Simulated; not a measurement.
## AlH3ClO2F: molecular dynamics (part 1 of 5)

- system: AlH3ClO2F
- method: RKS PBE0/def2-SVP

It belongs to a series of runs on one base structure; here: dynamics from the highest image of the converged band.

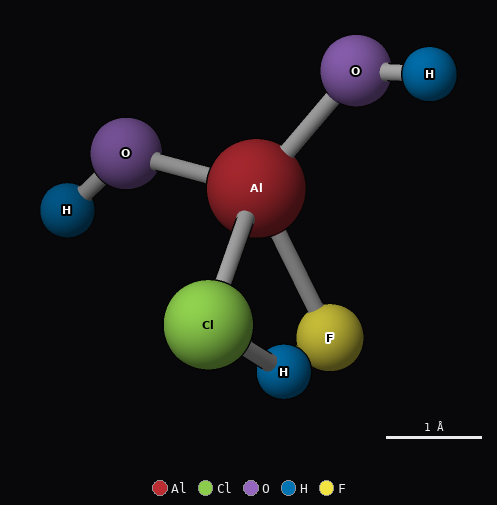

*The starting structure (ball-and-stick view, seen at a tilt). Sticks mark near contacts.*

Input file:
```yaml
crystal:
  periodic: [false, false, false]
  atoms:
    - { symbol: Al, position_ang: [-0.148733, 0.302283, -0.062334] }
    - { symbol: Cl, position_ang: [1.698401, -1.23263, -0.002644] }
    - { symbol: O, position_ang: [-0.592084, 0.675634, -1.644399] }
    - { symbol: O, position_ang: [0.018618, 1.546939, 1.061734] }
    - { symbol: H, position_ang: [0.36416, -1.649925, 0.449232] }
    - { symbol: F, position_ang: [-0.828792, -1.22505, 0.594448] }
    - { symbol: H, position_ang: [-0.664826, 0.097745, -2.401958] }
    - { symbol: H, position_ang: [0.153257, 1.485003, 2.005919] }
basis:
  gaussian: { orbitals: def2-SVP }
hamiltonian:
  xc: pbe0
md:
  timestep: 0.5
  n_steps: 200
  ensemble: nve
  temperature: 300.0
  initial_velocities: maxwell_boltzmann
  seed: 3857
```

Hardware: 2 threads of Arm Neoverse V1, 24 GiB of memory available, shared host.

Run as:
```bash
dft run input.yaml --threads 2 --pin off --max-ram 3072MiB --backend cpu --events-out ev --progress --plain --runs-dir out
```

Output:
```
Engine: dft, aarch64-unknown-linux-gnu
Functional definition: PBE0
  parameter a = 0.25
  parameter kappa = 0.804
  parameter beta = 0.06672455060314922
  exchange = (1 - a)*pbe_x(kappa = kappa, mu = beta*pi^2/3) + a*exact_x
  correlation = pbe_c(beta = beta)
919 factors; integrals over basis functions are off by at most 3.5e-4 eV
mean field evaluation 1: about -25949.4949 eV, gradient 7.5e1 eV
mean field evaluation 2: about -25933.2055 eV, gradient 1.2e2 eV
mean field evaluation 4: about -25958.9856 eV, gradient 4.4e0 eV
mean field evaluation 8: about -25959.0316 eV, gradient 3.3e-2 eV
mean field -25959.03163404 eV, -953.9768168873 hartree, gradient 3.0e-5 eV, S^2 0.000000; 0 other end points of the search recorded, 0 dependent functions left out
the calculation of the forces begins
reference -25959.03166196 eV, -953.9768179136 hartree; 29, 29 occupied and 64, 64 virtual orbitals, 919 factors
md step     0: t =     0.00 fs  T =   300.0 K  F+E_penalty+E_count = -25959.03163404 eV  E_kin = 0.232668 eV  conserved = -25958.79896604 eV  (25 SCF iters)
these checks for a lower state are left out or cut short: starts, cluster_reference, orbital_swaps, neighbouring_geometries, increment
919 factors; integrals over basis functions are off by at most 3.5e-4 eV
mean field evaluation 16: about -25959.0051 eV, gradient 1.3e0 eV
mean field -25959.02656763 eV, -953.9766307002 hartree, gradient 8.1e-6 eV, S^2 0.000000; 0 other end points of the search recorded, 0 dependent functions left out
the calculation of the forces begins
reference -25959.02659555 eV, -953.9766317263 hartree; 29, 29 occupied and 64, 64 virtual orbitals, 919 factors
md step     1: t =     0.50 fs  T =   293.7 K  F+E_penalty+E_count = -25959.02656763 eV  E_kin = 0.227808 eV  conserved = -25958.79875968 eV  (30 SCF iters)
[... from here on the SCF iterations and repeated set-up lines of each step are left out, up to the last step ...]
md step     2: t =     1.00 fs  T =   278.3 K  F+E_penalty+E_count = -25959.01418361 eV  E_kin = 0.215833 eV  conserved = -25958.79835069 eV  (30 SCF iters)
md step     3: t =     1.50 fs  T =   261.4 K  F+E_penalty+E_count = -25959.00068566 eV  E_kin = 0.202726 eV  conserved = -25958.79795950 eV  (30 SCF iters)
md step     4: t =     2.00 fs  T =   250.6 K  F+E_penalty+E_count = -25958.99209609 eV  E_kin = 0.194322 eV  conserved = -25958.79777448 eV  (30 SCF iters)
md step     5: t =     2.50 fs  T =   249.4 K  F+E_penalty+E_count = -25958.99130867 eV  E_kin = 0.193437 eV  conserved = -25958.79787117 eV  (30 SCF iters)
md step     6: t =     3.00 fs  T =   256.2 K  F+E_penalty+E_count = -25958.99687465 eV  E_kin = 0.198682 eV  conserved = -25958.79819257 eV  (27 SCF iters)
md step     7: t =     3.50 fs  T =   264.7 K  F+E_penalty+E_count = -25959.00386576 eV  E_kin = 0.205279 eV  conserved = -25958.79858721 eV  (27 SCF iters)
md step     8: t =     4.00 fs  T =   267.4 K  F+E_penalty+E_count = -25959.00624850 eV  E_kin = 0.207376 eV  conserved = -25958.79887204 eV  (27 SCF iters)
md step     9: t =     4.50 fs  T =   259.0 K  F+E_penalty+E_count = -25958.99977911 eV  E_kin = 0.200886 eV  conserved = -25958.79889308 eV  (27 SCF iters)
md step    10: t =     5.00 fs  T =   239.5 K  F+E_penalty+E_count = -25958.98437821 eV  E_kin = 0.185778 eV  conserved = -25958.79859978 eV  (27 SCF iters)
md step    11: t =     5.50 fs  T =   214.9 K  F+E_penalty+E_count = -25958.96480125 eV  E_kin = 0.166684 eV  conserved = -25958.79811730 eV  (27 SCF iters)
md step    12: t =     6.00 fs  T =   194.5 K  F+E_penalty+E_count = -25958.94856912 eV  E_kin = 0.150835 eV  conserved = -25958.79773423 eV  (27 SCF iters)
md step    13: t =     6.50 fs  T =   185.5 K  F+E_penalty+E_count = -25958.94155050 eV  E_kin = 0.143832 eV  conserved = -25958.79771866 eV  (28 SCF iters)
md step    14: t =     7.00 fs  T =   188.1 K  F+E_penalty+E_count = -25958.94398761 eV  E_kin = 0.145901 eV  conserved = -25958.79808658 eV  (27 SCF iters)
md step    15: t =     7.50 fs  T =   195.6 K  F+E_penalty+E_count = -25958.95028114 eV  E_kin = 0.151703 eV  conserved = -25958.79857774 eV  (27 SCF iters)
md step    16: t =     8.00 fs  T =   198.5 K  F+E_penalty+E_count = -25958.95286043 eV  E_kin = 0.153986 eV  conserved = -25958.79887449 eV  (26 SCF iters)
md step    17: t =     8.50 fs  T =   191.1 K  F+E_penalty+E_count = -25958.94700299 eV  E_kin = 0.148180 eV  conserved = -25958.79882340 eV  (26 SCF iters)
md step    18: t =     9.00 fs  T =   173.8 K  F+E_penalty+E_count = -25958.93329194 eV  E_kin = 0.134807 eV  conserved = -25958.79848492 eV  (24 SCF iters)
md step    19: t =     9.50 fs  T =   153.1 K  F+E_penalty+E_count = -25958.91680669 eV  E_kin = 0.118754 eV  conserved = -25958.79805243 eV  (27 SCF iters)
md step    20: t =    10.00 fs  T =   137.2 K  F+E_penalty+E_count = -25958.90417284 eV  E_kin = 0.106432 eV  conserved = -25958.79774113 eV  (27 SCF iters)
md step    21: t =    10.50 fs  T =   132.2 K  F+E_penalty+E_count = -25958.90020214 eV  E_kin = 0.102508 eV  conserved = -25958.79769458 eV  (27 SCF iters)
md step    22: t =    11.00 fs  T =   138.9 K  F+E_penalty+E_count = -25958.90562747 eV  E_kin = 0.107698 eV  conserved = -25958.79792989 eV  (27 SCF iters)
md step    23: t =    11.50 fs  T =   152.8 K  F+E_penalty+E_count = -25958.91681327 eV  E_kin = 0.118474 eV  conserved = -25958.79833882 eV  (27 SCF iters)
md step    24: t =    12.00 fs  T =   166.0 K  F+E_penalty+E_count = -25958.92744709 eV  E_kin = 0.128711 eV  conserved = -25958.79873585 eV  (27 SCF iters)
md step    25: t =    12.50 fs  T =   170.9 K  F+E_penalty+E_count = -25958.93146685 eV  E_kin = 0.132541 eV  conserved = -25958.79892632 eV  (27 SCF iters)
md step    26: t =    13.00 fs  T =   164.2 K  F+E_penalty+E_count = -25958.92610420 eV  E_kin = 0.127317 eV  conserved = -25958.79878705 eV  (27 SCF iters)
md step    27: t =    13.50 fs  T =   148.7 K  F+E_penalty+E_count = -25958.91371253 eV  E_kin = 0.115354 eV  conserved = -25958.79835886 eV  (27 SCF iters)
md step    28: t =    14.00 fs  T =   132.9 K  F+E_penalty+E_count = -25958.90099098 eV  E_kin = 0.103105 eV  conserved = -25958.79788565 eV  (27 SCF iters)
md step    29: t =    14.50 fs  T =   125.7 K  F+E_penalty+E_count = -25958.89518449 eV  E_kin = 0.097494 eV  conserved = -25958.79769012 eV  (27 SCF iters)
md step    30: t =    15.00 fs  T =   130.7 K  F+E_penalty+E_count = -25958.89924943 eV  E_kin = 0.101331 eV  conserved = -25958.79791877 eV  (27 SCF iters)
md step    31: t =    15.50 fs  T =   143.5 K  F+E_penalty+E_count = -25958.90969861 eV  E_kin = 0.111291 eV  conserved = -25958.79840724 eV  (29 SCF iters)
md step    32: t =    16.00 fs  T =   155.0 K  F+E_penalty+E_count = -25958.91902978 eV  E_kin = 0.120202 eV  conserved = -25958.79882744 eV  (29 SCF iters)
md step    33: t =    16.50 fs  T =   156.9 K  F+E_penalty+E_count = -25958.92065183 eV  E_kin = 0.121709 eV  conserved = -25958.79894276 eV  (29 SCF iters)
md step    34: t =    17.00 fs  T =   146.8 K  F+E_penalty+E_count = -25958.91257729 eV  E_kin = 0.113851 eV  conserved = -25958.79872620 eV  (30 SCF iters)
md step    35: t =    17.50 fs  T =   128.5 K  F+E_penalty+E_count = -25958.89798363 eV  E_kin = 0.099668 eV  conserved = -25958.79831551 eV  (29 SCF iters)
md step    36: t =    18.00 fs  T =   109.9 K  F+E_penalty+E_count = -25958.88315798 eV  E_kin = 0.085244 eV  conserved = -25958.79791368 eV  (27 SCF iters)
md step    37: t =    18.50 fs  T =    98.8 K  F+E_penalty+E_count = -25958.87431205 eV  E_kin = 0.076607 eV  conserved = -25958.79770469 eV  (23 SCF iters)
md step    38: t =    19.00 fs  T =    99.2 K  F+E_penalty+E_count = -25958.87468582 eV  E_kin = 0.076904 eV  conserved = -25958.79778157 eV  (23 SCF iters)
md step    39: t =    19.50 fs  T =   109.6 K  F+E_penalty+E_count = -25958.88308536 eV  E_kin = 0.084978 eV  conserved = -25958.79810739 eV  (29 SCF iters)
md step    40: t =    20.00 fs  T =   123.7 K  F+E_penalty+E_count = -25958.89447286 eV  E_kin = 0.095946 eV  conserved = -25958.79852658 eV  (29 SCF iters)
md step    41: t =    20.50 fs  T =   133.6 K  F+E_penalty+E_count = -25958.90242235 eV  E_kin = 0.103597 eV  conserved = -25958.79882511 eV  (29 SCF iters)
md step    42: t =    21.00 fs  T =   133.6 K  F+E_penalty+E_count = -25958.90246892 eV  E_kin = 0.103647 eV  conserved = -25958.79882217 eV  (29 SCF iters)
md step    43: t =    21.50 fs  T =   124.3 K  F+E_penalty+E_count = -25958.89486453 eV  E_kin = 0.096387 eV  conserved = -25958.79847771 eV  (29 SCF iters)
md step    44: t =    22.00 fs  T =   112.3 K  F+E_penalty+E_count = -25958.88506698 eV  E_kin = 0.087100 eV  conserved = -25958.79796747 eV  (29 SCF iters)
md step    45: t =    22.50 fs  T =   107.4 K  F+E_penalty+E_count = -25958.88094303 eV  E_kin = 0.083324 eV  conserved = -25958.79761905 eV  (30 SCF iters)
md step    46: t =    23.00 fs  T =   116.2 K  F+E_penalty+E_count = -25958.88780792 eV  E_kin = 0.090131 eV  conserved = -25958.79767665 eV  (29 SCF iters)
md step    47: t =    23.50 fs  T =   137.6 K  F+E_penalty+E_count = -25958.90479294 eV  E_kin = 0.106699 eV  conserved = -25958.79809390 eV  (29 SCF iters)
md step    48: t =    24.00 fs  T =   163.7 K  F+E_penalty+E_count = -25958.92552394 eV  E_kin = 0.126942 eV  conserved = -25958.79858242 eV  (29 SCF iters)
md step    49: t =    24.50 fs  T =   185.1 K  F+E_penalty+E_count = -25958.94240199 eV  E_kin = 0.143543 eV  conserved = -25958.79885925 eV  (29 SCF iters)
md step    50: t =    25.00 fs  T =   196.2 K  F+E_penalty+E_count = -25958.95095359 eV  E_kin = 0.152134 eV  conserved = -25958.79881982 eV  (29 SCF iters)
md step    51: t =    25.50 fs  T =   197.4 K  F+E_penalty+E_count = -25958.95159339 eV  E_kin = 0.153058 eV  conserved = -25958.79853524 eV  (29 SCF iters)
md step    52: t =    26.00 fs  T =   194.0 K  F+E_penalty+E_count = -25958.94864178 eV  E_kin = 0.150472 eV  conserved = -25958.79816933 eV  (30 SCF iters)
md step    53: t =    26.50 fs  T =   193.3 K  F+E_penalty+E_count = -25958.94778491 eV  E_kin = 0.149882 eV  conserved = -25958.79790282 eV  (31 SCF iters)
md step    54: t =    27.00 fs  T =   200.3 K  F+E_penalty+E_count = -25958.95321397 eV  E_kin = 0.155343 eV  conserved = -25958.79787140 eV  (29 SCF iters)
md step    55: t =    27.50 fs  T =   215.8 K  F+E_penalty+E_count = -25958.96549352 eV  E_kin = 0.167386 eV  conserved = -25958.79810773 eV  (26 SCF iters)
md step    56: t =    28.00 fs  T =   235.4 K  F+E_penalty+E_count = -25958.98107633 eV  E_kin = 0.182565 eV  conserved = -25958.79851150 eV  (30 SCF iters)
md step    57: t =    28.50 fs  T =   251.5 K  F+E_penalty+E_count = -25958.99389463 eV  E_kin = 0.195016 eV  conserved = -25958.79887873 eV  (31 SCF iters)
md step    58: t =    29.00 fs  T =   257.3 K  F+E_penalty+E_count = -25958.99853597 eV  E_kin = 0.199546 eV  conserved = -25958.79898964 eV  (31 SCF iters)
md step    59: t =    29.50 fs  T =   251.3 K  F+E_penalty+E_count = -25958.99360082 eV  E_kin = 0.194871 eV  conserved = -25958.79872997 eV  (31 SCF iters)
md step    60: t =    30.00 fs  T =   238.7 K  F+E_penalty+E_count = -25958.98335401 eV  E_kin = 0.185158 eV  conserved = -25958.79819569 eV  (31 SCF iters)
md step    61: t =    30.50 fs  T =   230.1 K  F+E_penalty+E_count = -25958.97612495 eV  E_kin = 0.178432 eV  conserved = -25958.79769254 eV  (31 SCF iters)
md step    62: t =    31.00 fs  T =   234.8 K  F+E_penalty+E_count = -25958.97962600 eV  E_kin = 0.182074 eV  conserved = -25958.79755191 eV  (31 SCF iters)
md step    63: t =    31.50 fs  T =   255.5 K  F+E_penalty+E_count = -25958.99600541 eV  E_kin = 0.198134 eV  conserved = -25958.79787110 eV  (30 SCF iters)
md step    64: t =    32.00 fs  T =   286.2 K  F+E_penalty+E_count = -25959.02039343 eV  E_kin = 0.221955 eV  conserved = -25958.79843857 eV  (31 SCF iters)
md step    65: t =    32.50 fs  T =   316.0 K  F+E_penalty+E_count = -25959.04401795 eV  E_kin = 0.245095 eV  conserved = -25958.79892271 eV  (30 SCF iters)
md step    66: t =    33.00 fs  T =   335.4 K  F+E_penalty+E_count = -25959.05921653 eV  E_kin = 0.260112 eV  conserved = -25958.79910473 eV  (30 SCF iters)
md step    67: t =    33.50 fs  T =   340.3 K  F+E_penalty+E_count = -25959.06290217 eV  E_kin = 0.263945 eV  conserved = -25958.79895700 eV  (31 SCF iters)
md step    68: t =    34.00 fs  T =   333.4 K  F+E_penalty+E_count = -25959.05714727 eV  E_kin = 0.258558 eV  conserved = -25958.79858963 eV  (30 SCF iters)
md step    69: t =    34.50 fs  T =   321.5 K  F+E_penalty+E_count = -25959.04753526 eV  E_kin = 0.249359 eV  conserved = -25958.79817629 eV  (31 SCF iters)
md step    70: t =    35.00 fs  T =   312.7 K  F+E_penalty+E_count = -25959.04042932 eV  E_kin = 0.242535 eV  conserved = -25958.79789401 eV  (30 SCF iters)
md step    71: t =    35.50 fs  T =   312.4 K  F+E_penalty+E_count = -25959.04017312 eV  E_kin = 0.242310 eV  conserved = -25958.79786357 eV  (31 SCF iters)
md step    72: t =    36.00 fs  T =   321.2 K  F+E_penalty+E_count = -25959.04722349 eV  E_kin = 0.249134 eV  conserved = -25958.79808941 eV  (27 SCF iters)
md step    73: t =    36.50 fs  T =   334.8 K  F+E_penalty+E_count = -25959.05811483 eV  E_kin = 0.259671 eV  conserved = -25958.79844394 eV  (29 SCF iters)
md step    74: t =    37.00 fs  T =   346.5 K  F+E_penalty+E_count = -25959.06746675 eV  E_kin = 0.268747 eV  conserved = -25958.79871953 eV  (30 SCF iters)
md step    75: t =    37.50 fs  T =   351.3 K  F+E_penalty+E_count = -25959.07119787 eV  E_kin = 0.272465 eV  conserved = -25958.79873328 eV  (30 SCF iters)
md step    76: t =    38.00 fs  T =   349.2 K  F+E_penalty+E_count = -25959.06929435 eV  E_kin = 0.270849 eV  conserved = -25958.79844497 eV  (31 SCF iters)
md step    77: t =    38.50 fs  T =   345.9 K  F+E_penalty+E_count = -25959.06632450 eV  E_kin = 0.268300 eV  conserved = -25958.79802478 eV  (30 SCF iters)
md step    78: t =    39.00 fs  T =   349.4 K  F+E_penalty+E_count = -25959.06876811 eV  E_kin = 0.270987 eV  conserved = -25958.79778134 eV  (31 SCF iters)
md step    79: t =    39.50 fs  T =   364.2 K  F+E_penalty+E_count = -25959.08036624 eV  E_kin = 0.282426 eV  conserved = -25958.79793991 eV  (30 SCF iters)
md step    80: t =    40.00 fs  T =   387.3 K  F+E_penalty+E_count = -25959.09880250 eV  E_kin = 0.300358 eV  conserved = -25958.79844491 eV  (30 SCF iters)
md step    81: t =    40.50 fs  T =   409.4 K  F+E_penalty+E_count = -25959.11653625 eV  E_kin = 0.317539 eV  conserved = -25958.79899754 eV  (29 SCF iters)
md step    82: t =    41.00 fs  T =   420.3 K  F+E_penalty+E_count = -25959.12527275 eV  E_kin = 0.325996 eV  conserved = -25958.79927657 eV  (30 SCF iters)
md step    83: t =    41.50 fs  T =   414.8 K  F+E_penalty+E_count = -25959.12086080 eV  E_kin = 0.321735 eV  conserved = -25958.79912610 eV  (30 SCF iters)
md step    84: t =    42.00 fs  T =   396.0 K  F+E_penalty+E_count = -25959.10573448 eV  E_kin = 0.307125 eV  conserved = -25958.79860938 eV  (30 SCF iters)
md step    85: t =    42.50 fs  T =   373.9 K  F+E_penalty+E_count = -25959.08794688 eV  E_kin = 0.289977 eV  conserved = -25958.79796959 eV  (30 SCF iters)
md step    86: t =    43.00 fs  T =   360.9 K  F+E_penalty+E_count = -25959.07739717 eV  E_kin = 0.279873 eV  conserved = -25958.79752394 eV  (31 SCF iters)
md step    87: t =    43.50 fs  T =   365.5 K  F+E_penalty+E_count = -25959.08094685 eV  E_kin = 0.283441 eV  conserved = -25958.79750577 eV  (24 SCF iters)
md step    88: t =    44.00 fs  T =   388.0 K  F+E_penalty+E_count = -25959.09885777 eV  E_kin = 0.300927 eV  conserved = -25958.79793107 eV  (30 SCF iters)
md step    89: t =    44.50 fs  T =   420.3 K  F+E_penalty+E_count = -25959.12453587 eV  E_kin = 0.325943 eV  conserved = -25958.79859271 eV  (31 SCF iters)
md step    90: t =    45.00 fs  T =   449.4 K  F+E_penalty+E_count = -25959.14768376 eV  E_kin = 0.348501 eV  conserved = -25958.79918272 eV  (31 SCF iters)
md step    91: t =    45.50 fs  T =   463.7 K  F+E_penalty+E_count = -25959.15908059 eV  E_kin = 0.359642 eV  conserved = -25958.79943815 eV  (27 SCF iters)
md step    92: t =    46.00 fs  T =   458.4 K  F+E_penalty+E_count = -25959.15472644 eV  E_kin = 0.355486 eV  conserved = -25958.79924066 eV  (31 SCF iters)
md step    93: t =    46.50 fs  T =   437.1 K  F+E_penalty+E_count = -25959.13769785 eV  E_kin = 0.339028 eV  conserved = -25958.79867021 eV  (31 SCF iters)
md step    94: t =    47.00 fs  T =   411.1 K  F+E_penalty+E_count = -25959.11684599 eV  E_kin = 0.318846 eV  conserved = -25958.79800012 eV  (31 SCF iters)
md step    95: t =    47.50 fs  T =   393.2 K  F+E_penalty+E_count = -25959.10252379 eV  E_kin = 0.304948 eV  conserved = -25958.79757596 eV  (30 SCF iters)
md step    96: t =    48.00 fs  T =   391.6 K  F+E_penalty+E_count = -25959.10130373 eV  E_kin = 0.303706 eV  conserved = -25958.79759726 eV  (23 SCF iters)
md step    97: t =    48.50 fs  T =   406.1 K  F+E_penalty+E_count = -25959.11293512 eV  E_kin = 0.314950 eV  conserved = -25958.79798476 eV  (30 SCF iters)
md step    98: t =    49.00 fs  T =   429.4 K  F+E_penalty+E_count = -25959.13146422 eV  E_kin = 0.332989 eV  conserved = -25958.79847507 eV  (31 SCF iters)
md step    99: t =    49.50 fs  T =   451.7 K  F+E_penalty+E_count = -25959.14918635 eV  E_kin = 0.350355 eV  conserved = -25958.79883111 eV  (31 SCF iters)
md step   100: t =    50.00 fs  T =   466.0 K  F+E_penalty+E_count = -25959.16036862 eV  E_kin = 0.361408 eV  conserved = -25958.79896086 eV  (30 SCF iters)
md step   101: t =    50.50 fs  T =   469.3 K  F+E_penalty+E_count = -25959.16286624 eV  E_kin = 0.363970 eV  conserved = -25958.79889580 eV  (30 SCF iters)
md step   102: t =    51.00 fs  T =   463.0 K  F+E_penalty+E_count = -25959.15779050 eV  E_kin = 0.359076 eV  conserved = -25958.79871413 eV  (30 SCF iters)
md step   103: t =    51.50 fs  T =   451.1 K  F+E_penalty+E_count = -25959.14831756 eV  E_kin = 0.349835 eV  conserved = -25958.79848264 eV  (30 SCF iters)
md step   104: t =    52.00 fs  T =   438.8 K  F+E_penalty+E_count = -25959.13854237 eV  E_kin = 0.340298 eV  conserved = -25958.79824397 eV  (30 SCF iters)
md step   105: t =    52.50 fs  T =   431.4 K  F+E_penalty+E_count = -25959.13260682 eV  E_kin = 0.334550 eV  conserved = -25958.79805688 eV  (31 SCF iters)
md step   106: t =    53.00 fs  T =   432.7 K  F+E_penalty+E_count = -25959.13360153 eV  E_kin = 0.335566 eV  conserved = -25958.79803531 eV  (30 SCF iters)
md step   107: t =    53.50 fs  T =   443.0 K  F+E_penalty+E_count = -25959.14184044 eV  E_kin = 0.343564 eV  conserved = -25958.79827619 eV  (31 SCF iters)
md step   108: t =    54.00 fs  T =   457.6 K  F+E_penalty+E_count = -25959.15362986 eV  E_kin = 0.354934 eV  conserved = -25958.79869580 eV  (31 SCF iters)
md step   109: t =    54.50 fs  T =   468.9 K  F+E_penalty+E_count = -25959.16270669 eV  E_kin = 0.363695 eV  conserved = -25958.79901130 eV  (27 SCF iters)
md step   110: t =    55.00 fs  T =   471.2 K  F+E_penalty+E_count = -25959.16439743 eV  E_kin = 0.365414 eV  conserved = -25958.79898390 eV  (31 SCF iters)
md step   111: t =    55.50 fs  T =   464.6 K  F+E_penalty+E_count = -25959.15902154 eV  E_kin = 0.360354 eV  conserved = -25958.79866765 eV  (31 SCF iters)
md step   112: t =    56.00 fs  T =   454.8 K  F+E_penalty+E_count = -25959.15109557 eV  E_kin = 0.352740 eV  conserved = -25958.79835542 eV  (31 SCF iters)
```

Cost: the PBE0/def2-SVP dynamics run behind this (8 atoms in its input) took 7 min of wall time on 2 threads of Arm Neoverse V1. The machine was shared with other jobs. The program was a development build.
